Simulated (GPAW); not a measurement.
# Property calculation, with input and output: InHSCl

The run: property calculation of InHSCl, multiplicity 2, SMILES [SH][In][Cl]. Method and program: vdW-DF2/real-space grid, UKS, scalar-relativistic datasets (GPAW 26.7.0).

The atoms were displaced at random from an optimised geometry.

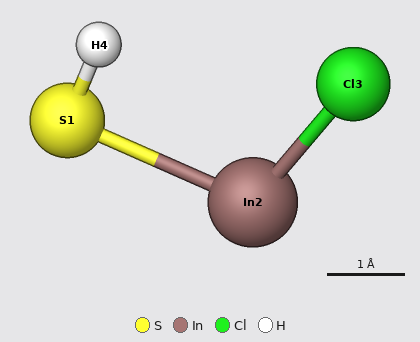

**Figure 1.** The input geometry (ball-and-stick view, seen at a tilt; atoms are numbered from 1 in the order of the input). Sticks mark near contacts.

## The input (sp.py)
```python
from ase.io.zmatrix import parse_zmatrix
from gpaw import GPAW

# Geometry
system = parse_zmatrix("""
S
In 1 2.639141
Cl 2 2.339747 1 105.33629
H 1 1.247488 2 89.98254 3 -0.21475
""")
system.center(vacuum=4.5)
system.set_initial_magnetic_moments([1 / len(system)] * len(system))

# DFT calculator
calc = GPAW(mode='fd',
            xc={'name': 'vdW-DF2', 'backend': 'libvdwxc'},
            h=0.2,
            maxiter=100,
            occupations={'name': 'fermi-dirac', 'width': 0.0, 'fixmagmom': True},
            symmetry='off',
            txt='molecule.txt')
system.calc = calc

energy = system.get_potential_energy()
print(f'Energy = {energy:.5f} eV')
forces = system.get_forces()
print('Forces (eV/Ang)')
for symbol, f in zip(system.symbols, forces):
    print(f'{symbol:2} {f[0]:9.4f} {f[1]:9.4f} {f[2]:9.4f}')
```

Launched with:
```bash
python3 sp.py
```

## Output
```
Energy = -178.62272 eV
Forces (eV/Ang)
S     0.2005   -3.4222   -0.0048
In   -0.7313   -1.1368   -0.0030
Cl    0.4264    1.1839   -0.0085
H     0.0569    3.3649    0.0156
```

## Key numbers

```tsv
quantity	value
outcome	converged
energy relative to the program's reference atoms	−178.6227 eV
largest force	3.428 eV/Å
dipole moment	2.43 D
hardware	1 thread of Arm Neoverse V1, 24 GiB of memory available, shared host
wall time	58 s
peak memory	0.95 GiB
```
